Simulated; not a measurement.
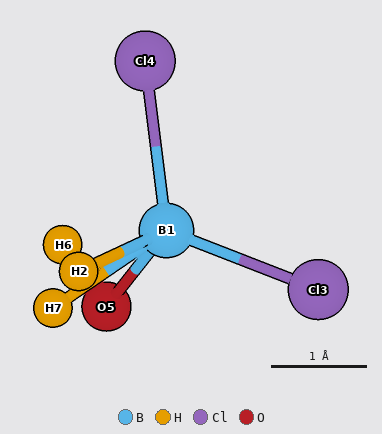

*The input geometry (ball-and-stick view, seen at a tilt; atoms are numbered from 1 in the order of the input).*

Bond lengths as drawn: B–Cl 1.79 to 1.81 Å, B–H 1.38 to 1.45 Å, B–O 1.55 Å and H–O 0.98 Å.

## BH₃Cl₂O: molecular dynamics (part 1 of 3)

The run: molecular dynamics of BH₃Cl₂O. Method and program: RKS PBE-D4/def2-SVP.

It belongs to a series of runs on one base structure; here: dynamics from the highest image of the converged band. Figures and captions count atoms from 1; the log counts them from 0 in places.

**The program's output**
```
Engine: dft, aarch64-unknown-linux-gnu
Functional definition: PBE
  parameter kappa = 0.804
  parameter beta = 0.06672455060314922
  exchange = pbe_x(kappa = kappa, mu = beta*pi^2/3)
  correlation = pbe_c(beta = beta)
861 factors; their error is unknown
mean field evaluation 1: about -27791.5636 eV, gradient 4.5e1 eV
mean field evaluation 2: about -27775.9104 eV, gradient 1.0e2 eV
mean field evaluation 4: about -27795.2952 eV, gradient 4.1e0 eV
mean field evaluation 8: about -27795.3410 eV, gradient 2.8e-1 eV
mean field evaluation 16: about -27795.3019 eV, gradient 1.6e-4 eV
mean field -27795.30191544 eV, -1021.4585050602 hartree, gradient 2.2e-5 eV, S^2 0.000000; 0 other end points of the search recorded, 0 dependent functions left out
the calculation of the forces begins
reference -27795.30194122 eV, -1021.4585060075 hartree; 25, 25 occupied and 54, 54 virtual orbitals, 861 factors
md step     0: t =     0.00 fs  T =   300.0 K  F+E_penalty+E_count = -27795.45436338 eV  E_kin = 0.193890 eV  conserved = -27795.26047338 eV  (26 SCF iters)
these checks for a lower state are left out or cut short: starts, cluster_reference, orbital_swaps, neighbouring_geometries, increment
861 factors; their error is unknown
mean field -27795.30131058 eV, -1021.4584828319 hartree, gradient 9.9e-6 eV, S^2 0.000000; 0 other end points of the search recorded, 0 dependent functions left out
the calculation of the forces begins
reference -27795.30133634 eV, -1021.4584837784 hartree; 25, 25 occupied and 54, 54 virtual orbitals, 861 factors
md step     1: t =     0.50 fs  T =   298.2 K  F+E_penalty+E_count = -27795.45318102 eV  E_kin = 0.192715 eV  conserved = -27795.26046592 eV  (29 SCF iters, 3 dispersion substeps)
[... from here on the SCF iterations and repeated set-up lines of each step are left out, up to the last step ...]
md step     2: t =     1.00 fs  T =   292.8 K  F+E_penalty+E_count = -27795.44969026 eV  E_kin = 0.189247 eV  conserved = -27795.26044316 eV  (30 SCF iters, 3 dispersion substeps)
md step     3: t =     1.50 fs  T =   284.5 K  F+E_penalty+E_count = -27795.44429215 eV  E_kin = 0.183879 eV  conserved = -27795.26041272 eV  (30 SCF iters, 3 dispersion substeps)
md step     4: t =     2.00 fs  T =   274.0 K  F+E_penalty+E_count = -27795.43746482 eV  E_kin = 0.177083 eV  conserved = -27795.26038224 eV  (30 SCF iters, 3 dispersion substeps)
md step     5: t =     2.50 fs  T =   262.0 K  F+E_penalty+E_count = -27795.42966346 eV  E_kin = 0.169305 eV  conserved = -27795.26035834 eV  (30 SCF iters, 3 dispersion substeps)
md step     6: t =     3.00 fs  T =   249.0 K  F+E_penalty+E_count = -27795.42124625 eV  E_kin = 0.160904 eV  conserved = -27795.26034240 eV  (30 SCF iters, 3 dispersion substeps)
md step     7: t =     3.50 fs  T =   235.4 K  F+E_penalty+E_count = -27795.41245036 eV  E_kin = 0.152118 eV  conserved = -27795.26033285 eV  (30 SCF iters, 3 dispersion substeps)
md step     8: t =     4.00 fs  T =   221.4 K  F+E_penalty+E_count = -27795.40342386 eV  E_kin = 0.143100 eV  conserved = -27795.26032407 eV  (30 SCF iters, 3 dispersion substeps)
md step     9: t =     4.50 fs  T =   207.3 K  F+E_penalty+E_count = -27795.39431079 eV  E_kin = 0.134002 eV  conserved = -27795.26030919 eV  (30 SCF iters, 3 dispersion substeps)
md step    10: t =     5.00 fs  T =   193.5 K  F+E_penalty+E_count = -27795.38535114 eV  E_kin = 0.125067 eV  conserved = -27795.26028435 eV  (30 SCF iters, 3 dispersion substeps)
md step    11: t =     5.50 fs  T =   180.6 K  F+E_penalty+E_count = -27795.37694215 eV  E_kin = 0.116692 eV  conserved = -27795.26025040 eV  (31 SCF iters, 3 dispersion substeps)
md step    12: t =     6.00 fs  T =   169.3 K  F+E_penalty+E_count = -27795.36962105 eV  E_kin = 0.109407 eV  conserved = -27795.26021425 eV  (31 SCF iters, 3 dispersion substeps)
md step    13: t =     6.50 fs  T =   160.6 K  F+E_penalty+E_count = -27795.36395644 eV  E_kin = 0.103770 eV  conserved = -27795.26018626 eV  (31 SCF iters, 3 dispersion substeps)
md step    14: t =     7.00 fs  T =   155.1 K  F+E_penalty+E_count = -27795.36038785 eV  E_kin = 0.100213 eV  conserved = -27795.26017527 eV  (31 SCF iters, 3 dispersion substeps)
md step    15: t =     7.50 fs  T =   153.0 K  F+E_penalty+E_count = -27795.35909008 eV  E_kin = 0.098906 eV  conserved = -27795.26018411 eV  (31 SCF iters, 3 dispersion substeps)
md step    16: t =     8.00 fs  T =   154.3 K  F+E_penalty+E_count = -27795.35993383 eV  E_kin = 0.099727 eV  conserved = -27795.26020673 eV  (31 SCF iters, 3 dispersion substeps)
md step    17: t =     8.50 fs  T =   158.3 K  F+E_penalty+E_count = -27795.36257026 eV  E_kin = 0.102337 eV  conserved = -27795.26023287 eV  (26 SCF iters, 3 dispersion substeps)
md step    18: t =     9.00 fs  T =   164.5 K  F+E_penalty+E_count = -27795.36659146 eV  E_kin = 0.106339 eV  conserved = -27795.26025281 eV  (31 SCF iters, 3 dispersion substeps)
md step    19: t =     9.50 fs  T =   172.4 K  F+E_penalty+E_count = -27795.37168766 eV  E_kin = 0.111427 eV  conserved = -27795.26026082 eV  (30 SCF iters, 3 dispersion substeps)
md step    20: t =    10.00 fs  T =   181.8 K  F+E_penalty+E_count = -27795.37773423 eV  E_kin = 0.117476 eV  conserved = -27795.26025810 eV  (30 SCF iters, 3 dispersion substeps)
md step    21: t =    10.50 fs  T =   192.7 K  F+E_penalty+E_count = -27795.38477832 eV  E_kin = 0.124528 eV  conserved = -27795.26025051 eV  (30 SCF iters, 3 dispersion substeps)
md step    22: t =    11.00 fs  T =   205.3 K  F+E_penalty+E_count = -27795.39294955 eV  E_kin = 0.132704 eV  conserved = -27795.26024549 eV  (31 SCF iters, 3 dispersion substeps)
md step    23: t =    11.50 fs  T =   219.9 K  F+E_penalty+E_count = -27795.40233908 eV  E_kin = 0.142090 eV  conserved = -27795.26024888 eV  (31 SCF iters, 3 dispersion substeps)
md step    24: t =    12.00 fs  T =   236.2 K  F+E_penalty+E_count = -27795.41289238 eV  E_kin = 0.152629 eV  conserved = -27795.26026302 eV  (30 SCF iters, 3 dispersion substeps)
md step    25: t =    12.50 fs  T =   253.9 K  F+E_penalty+E_count = -27795.42435229 eV  E_kin = 0.164067 eV  conserved = -27795.26028569 eV  (29 SCF iters, 3 dispersion substeps)
md step    26: t =    13.00 fs  T =   272.3 K  F+E_penalty+E_count = -27795.43629051 eV  E_kin = 0.175980 eV  conserved = -27795.26031076 eV  (28 SCF iters, 3 dispersion substeps)
md step    27: t =    13.50 fs  T =   290.8 K  F+E_penalty+E_count = -27795.44824321 eV  E_kin = 0.187913 eV  conserved = -27795.26033034 eV  (28 SCF iters, 3 dispersion substeps)
md step    28: t =    14.00 fs  T =   308.8 K  F+E_penalty+E_count = -27795.45989534 eV  E_kin = 0.199557 eV  conserved = -27795.26033807 eV  (29 SCF iters, 3 dispersion substeps)
md step    29: t =    14.50 fs  T =   326.3 K  F+E_penalty+E_count = -27795.47122462 eV  E_kin = 0.210893 eV  conserved = -27795.26033165 eV  (27 SCF iters, 3 dispersion substeps)
md step    30: t =    15.00 fs  T =   343.8 K  F+E_penalty+E_count = -27795.48253913 eV  E_kin = 0.222225 eV  conserved = -27795.26031422 eV  (27 SCF iters, 3 dispersion substeps)
md step    31: t =    15.50 fs  T =   362.2 K  F+E_penalty+E_count = -27795.49437658 eV  E_kin = 0.234085 eV  conserved = -27795.26029145 eV  (27 SCF iters, 3 dispersion substeps)
md step    32: t =    16.00 fs  T =   382.3 K  F+E_penalty+E_count = -27795.50735811 eV  E_kin = 0.247094 eV  conserved = -27795.26026429 eV  (27 SCF iters, 3 dispersion substeps)
md step    33: t =    16.50 fs  T =   405.3 K  F+E_penalty+E_count = -27795.52216043 eV  E_kin = 0.261934 eV  conserved = -27795.26022639 eV  (27 SCF iters, 3 dispersion substeps)
md step    34: t =    17.00 fs  T =   432.4 K  F+E_penalty+E_count = -27795.53961957 eV  E_kin = 0.279448 eV  conserved = -27795.26017138 eV  (27 SCF iters, 3 dispersion substeps)
md step    35: t =    17.50 fs  T =   465.3 K  F+E_penalty+E_count = -27795.56081775 eV  E_kin = 0.300714 eV  conserved = -27795.26010340 eV  (28 SCF iters, 3 dispersion substeps)
md step    36: t =    18.00 fs  T =   505.9 K  F+E_penalty+E_count = -27795.58698778 eV  E_kin = 0.326944 eV  conserved = -27795.26004368 eV  (27 SCF iters, 3 dispersion substeps)
md step    37: t =    18.50 fs  T =   555.7 K  F+E_penalty+E_count = -27795.61916698 eV  E_kin = 0.359143 eV  conserved = -27795.26002356 eV  (29 SCF iters, 3 dispersion substeps)
md step    38: t =    19.00 fs  T =   615.3 K  F+E_penalty+E_count = -27795.65773694 eV  E_kin = 0.397676 eV  conserved = -27795.26006092 eV  (30 SCF iters, 3 dispersion substeps)
md step    39: t =    19.50 fs  T =   683.9 K  F+E_penalty+E_count = -27795.70217380 eV  E_kin = 0.442030 eV  conserved = -27795.26014357 eV  (30 SCF iters, 3 dispersion substeps)
md step    40: t =    20.00 fs  T =   759.7 K  F+E_penalty+E_count = -27795.75124873 eV  E_kin = 0.491014 eV  conserved = -27795.26023426 eV  (30 SCF iters, 3 dispersion substeps)
md step    41: t =    20.50 fs  T =   840.6 K  F+E_penalty+E_count = -27795.80359669 eV  E_kin = 0.543302 eV  conserved = -27795.26029444 eV  (30 SCF iters, 3 dispersion substeps)
md step    42: t =    21.00 fs  T =   925.2 K  F+E_penalty+E_count = -27795.85829297 eV  E_kin = 0.597985 eV  conserved = -27795.26030821 eV  (28 SCF iters, 3 dispersion substeps)
md step    43: t =    21.50 fs  T =  1013.2 K  F+E_penalty+E_count = -27795.91509504 eV  E_kin = 0.654808 eV  conserved = -27795.26028752 eV  (28 SCF iters, 3 dispersion substeps)
md step    44: t =    22.00 fs  T =  1104.8 K  F+E_penalty+E_count = -27795.97427334 eV  E_kin = 0.714011 eV  conserved = -27795.26026250 eV  (28 SCF iters, 3 dispersion substeps)
md step    45: t =    22.50 fs  T =  1200.6 K  F+E_penalty+E_count = -27796.03618813 eV  E_kin = 0.775923 eV  conserved = -27795.26026559 eV  (29 SCF iters, 3 dispersion substeps)
md step    46: t =    23.00 fs  T =  1300.5 K  F+E_penalty+E_count = -27796.10083114 eV  E_kin = 0.840508 eV  conserved = -27795.26032313 eV  (29 SCF iters, 3 dispersion substeps)
md step    47: t =    23.50 fs  T =  1403.4 K  F+E_penalty+E_count = -27796.16745246 eV  E_kin = 0.907006 eV  conserved = -27795.26044619 eV  (28 SCF iters, 3 dispersion substeps)
md step    48: t =    24.00 fs  T =  1506.7 K  F+E_penalty+E_count = -27796.23437012 eV  E_kin = 0.973749 eV  conserved = -27795.26062146 eV  (28 SCF iters, 3 dispersion substeps)
md step    49: t =    24.50 fs  T =  1606.6 K  F+E_penalty+E_count = -27796.29914557 eV  E_kin = 1.038344 eV  conserved = -27795.26080199 eV  (27 SCF iters, 3 dispersion substeps)
md step    50: t =    25.00 fs  T =  1699.5 K  F+E_penalty+E_count = -27796.35929167 eV  E_kin = 1.098372 eV  conserved = -27795.26091970 eV  (26 SCF iters, 3 dispersion substeps)
md step    51: t =    25.50 fs  T =  1783.0 K  F+E_penalty+E_count = -27796.41329626 eV  E_kin = 1.152367 eV  conserved = -27795.26092928 eV  (26 SCF iters, 3 dispersion substeps)
md step    52: t =    26.00 fs  T =  1857.3 K  F+E_penalty+E_count = -27796.46125789 eV  E_kin = 1.200398 eV  conserved = -27795.26085968 eV  (26 SCF iters, 3 dispersion substeps)
md step    53: t =    26.50 fs  T =  1924.1 K  F+E_penalty+E_count = -27796.50439059 eV  E_kin = 1.243574 eV  conserved = -27795.26081680 eV  (26 SCF iters, 3 dispersion substeps)
md step    54: t =    27.00 fs  T =  1984.4 K  F+E_penalty+E_count = -27796.54344559 eV  E_kin = 1.282548 eV  conserved = -27795.26089769 eV  (26 SCF iters, 3 dispersion substeps)
md step    55: t =    27.50 fs  T =  2036.6 K  F+E_penalty+E_count = -27796.57731229 eV  E_kin = 1.316223 eV  conserved = -27795.26108958 eV  (26 SCF iters, 3 dispersion substeps)
md step    56: t =    28.00 fs  T =  2076.4 K  F+E_penalty+E_count = -27796.60323459 eV  E_kin = 1.341964 eV  conserved = -27795.26127094 eV  (26 SCF iters, 3 dispersion substeps)
md step    57: t =    28.50 fs  T =  2100.1 K  F+E_penalty+E_count = -27796.61862660 eV  E_kin = 1.357313 eV  conserved = -27795.26131382 eV  (26 SCF iters, 3 dispersion substeps)
md step    58: t =    29.00 fs  T =  2107.1 K  F+E_penalty+E_count = -27796.62299192 eV  E_kin = 1.361813 eV  conserved = -27795.26117894 eV  (26 SCF iters, 3 dispersion substeps)
md step    59: t =    29.50 fs  T =  2100.6 K  F+E_penalty+E_count = -27796.61855995 eV  E_kin = 1.357642 eV  conserved = -27795.26091762 eV  (27 SCF iters, 3 dispersion substeps)
md step    60: t =    30.00 fs  T =  2087.1 K  F+E_penalty+E_count = -27796.60951875 eV  E_kin = 1.348898 eV  conserved = -27795.26062053 eV  (27 SCF iters, 3 dispersion substeps)
md step    61: t =    30.50 fs  T =  2073.7 K  F+E_penalty+E_count = -27796.60060248 eV  E_kin = 1.340234 eV  conserved = -27795.26036851 eV  (26 SCF iters, 3 dispersion substeps)
md step    62: t =    31.00 fs  T =  2066.5 K  F+E_penalty+E_count = -27796.59581936 eV  E_kin = 1.335609 eV  conserved = -27795.26021038 eV  (27 SCF iters, 3 dispersion substeps)
md step    63: t =    31.50 fs  T =  2069.5 K  F+E_penalty+E_count = -27796.59768585 eV  E_kin = 1.337527 eV  conserved = -27795.26015850 eV  (27 SCF iters, 3 dispersion substeps)
md step    64: t =    32.00 fs  T =  2083.9 K  F+E_penalty+E_count = -27796.60703892 eV  E_kin = 1.346853 eV  conserved = -27795.26018594 eV  (27 SCF iters, 3 dispersion substeps)
md step    65: t =    32.50 fs  T =  2109.3 K  F+E_penalty+E_count = -27796.62346407 eV  E_kin = 1.363232 eV  conserved = -27795.26023227 eV  (27 SCF iters, 3 dispersion substeps)
md step    66: t =    33.00 fs  T =  2144.5 K  F+E_penalty+E_count = -27796.64623870 eV  E_kin = 1.386003 eV  conserved = -27795.26023543 eV  (27 SCF iters, 3 dispersion substeps)
md step    67: t =    33.50 fs  T =  2189.6 K  F+E_penalty+E_count = -27796.67528805 eV  E_kin = 1.415106 eV  conserved = -27795.26018189 eV  (27 SCF iters, 3 dispersion substeps)
md step    68: t =    34.00 fs  T =  2245.4 K  F+E_penalty+E_count = -27796.71135257 eV  E_kin = 1.451209 eV  conserved = -27795.26014354 eV  (27 SCF iters, 3 dispersion substeps)
md step    69: t =    34.50 fs  T =  2312.6 K  F+E_penalty+E_count = -27796.75487092 eV  E_kin = 1.494630 eV  conserved = -27795.26024125 eV  (27 SCF iters, 3 dispersion substeps)
md step    70: t =    35.00 fs  T =  2388.5 K  F+E_penalty+E_count = -27796.80419635 eV  E_kin = 1.543665 eV  conserved = -27795.26053163 eV  (27 SCF iters, 3 dispersion substeps)
md step    71: t =    35.50 fs  T =  2466.1 K  F+E_penalty+E_count = -27796.85479451 eV  E_kin = 1.593865 eV  conserved = -27795.26092961 eV  (27 SCF iters, 3 dispersion substeps)
md step    72: t =    36.00 fs  T =  2536.3 K  F+E_penalty+E_count = -27796.90050628 eV  E_kin = 1.639239 eV  conserved = -27795.26126679 eV  (27 SCF iters, 3 dispersion substeps)
md step    73: t =    36.50 fs  T =  2591.1 K  F+E_penalty+E_count = -27796.93604687 eV  E_kin = 1.674626 eV  conserved = -27795.26142083 eV  (27 SCF iters, 3 dispersion substeps)
md step    74: t =    37.00 fs  T =  2626.5 K  F+E_penalty+E_count = -27796.95887460 eV  E_kin = 1.697491 eV  conserved = -27795.26138341 eV  (27 SCF iters, 3 dispersion substeps)
md step    75: t =    37.50 fs  T =  2643.0 K  F+E_penalty+E_count = -27796.96939210 eV  E_kin = 1.708163 eV  conserved = -27795.26122890 eV  (27 SCF iters, 3 dispersion substeps)
md step    76: t =    38.00 fs  T =  2643.9 K  F+E_penalty+E_count = -27796.96983777 eV  E_kin = 1.708785 eV  conserved = -27795.26105291 eV  (27 SCF iters, 3 dispersion substeps)
md step    77: t =    38.50 fs  T =  2633.2 K  F+E_penalty+E_count = -27796.96279721 eV  E_kin = 1.701868 eV  conserved = -27795.26092961 eV  (27 SCF iters, 3 dispersion substeps)
md step    78: t =    39.00 fs  T =  2613.6 K  F+E_penalty+E_count = -27796.95004254 eV  E_kin = 1.689150 eV  conserved = -27795.26089271 eV  (27 SCF iters, 3 dispersion substeps)
md step    79: t =    39.50 fs  T =  2585.6 K  F+E_penalty+E_count = -27796.93201266 eV  E_kin = 1.671085 eV  conserved = -27795.26092792 eV  (27 SCF iters, 3 dispersion substeps)
md step    80: t =    40.00 fs  T =  2548.4 K  F+E_penalty+E_count = -27796.90803756 eV  E_kin = 1.647061 eV  conserved = -27795.26097613 eV  (27 SCF iters, 3 dispersion substeps)
md step    81: t =    40.50 fs  T =  2500.9 K  F+E_penalty+E_count = -27796.87727143 eV  E_kin = 1.616320 eV  conserved = -27795.26095151 eV  (27 SCF iters, 3 dispersion substeps)
md step    82: t =    41.00 fs  T =  2443.5 K  F+E_penalty+E_count = -27796.84001977 eV  E_kin = 1.579229 eV  conserved = -27795.26079066 eV  (27 SCF iters, 3 dispersion substeps)
md step    83: t =    41.50 fs  T =  2380.0 K  F+E_penalty+E_count = -27796.79868929 eV  E_kin = 1.538178 eV  conserved = -27795.26051124 eV  (27 SCF iters, 3 dispersion substeps)
md step    84: t =    42.00 fs  T =  2316.6 K  F+E_penalty+E_count = -27796.75747498 eV  E_kin = 1.497244 eV  conserved = -27795.26023077 eV  (27 SCF iters, 3 dispersion substeps)
md step    85: t =    42.50 fs  T =  2259.8 K  F+E_penalty+E_count = -27796.72058448 eV  E_kin = 1.460494 eV  conserved = -27795.26009088 eV  (27 SCF iters, 3 dispersion substeps)
md step    86: t =    43.00 fs  T =  2212.6 K  F+E_penalty+E_count = -27796.69013792 eV  E_kin = 1.430000 eV  conserved = -27795.26013763 eV  (27 SCF iters, 3 dispersion substeps)
md step    87: t =    43.50 fs  T =  2174.2 K  F+E_penalty+E_count = -27796.66548684 eV  E_kin = 1.405205 eV  conserved = -27795.26028191 eV  (27 SCF iters, 3 dispersion substeps)
md step    88: t =    44.00 fs  T =  2141.6 K  F+E_penalty+E_count = -27796.64451817 eV  E_kin = 1.384134 eV  conserved = -27795.26038434 eV  (27 SCF iters, 3 dispersion substeps)
md step    89: t =    44.50 fs  T =  2112.6 K  F+E_penalty+E_count = -27796.62571962 eV  E_kin = 1.365352 eV  conserved = -27795.26036791 eV  (27 SCF iters, 3 dispersion substeps)
md step    90: t =    45.00 fs  T =  2087.5 K  F+E_penalty+E_count = -27796.60937355 eV  E_kin = 1.349123 eV  conserved = -27795.26025103 eV  (28 SCF iters, 3 dispersion substeps)
md step    91: t =    45.50 fs  T =  2069.0 K  F+E_penalty+E_count = -27796.59732242 eV  E_kin = 1.337215 eV  conserved = -27795.26010712 eV  (28 SCF iters, 3 dispersion substeps)
md step    92: t =    46.00 fs  T =  2060.7 K  F+E_penalty+E_count = -27796.59184191 eV  E_kin = 1.331828 eV  conserved = -27795.26001414 eV  (28 SCF iters, 3 dispersion substeps)
md step    93: t =    46.50 fs  T =  2064.7 K  F+E_penalty+E_count = -27796.59441634 eV  E_kin = 1.334395 eV  conserved = -27795.26002159 eV  (28 SCF iters, 3 dispersion substeps)
```

Time and hardware: the PBE-D4/def2-SVP dynamics run behind this (7 atoms in its input) took 3 min (wall time) on 2 threads of Arm Neoverse V2, with a peak memory of 0.17 GiB. Launch command: `dft run input.yaml --threads 2 --pin off --max-ram 3072MiB --backend cpu --events-out ev --progress --plain --runs-dir out`. The host was shared, and the program was a development build.
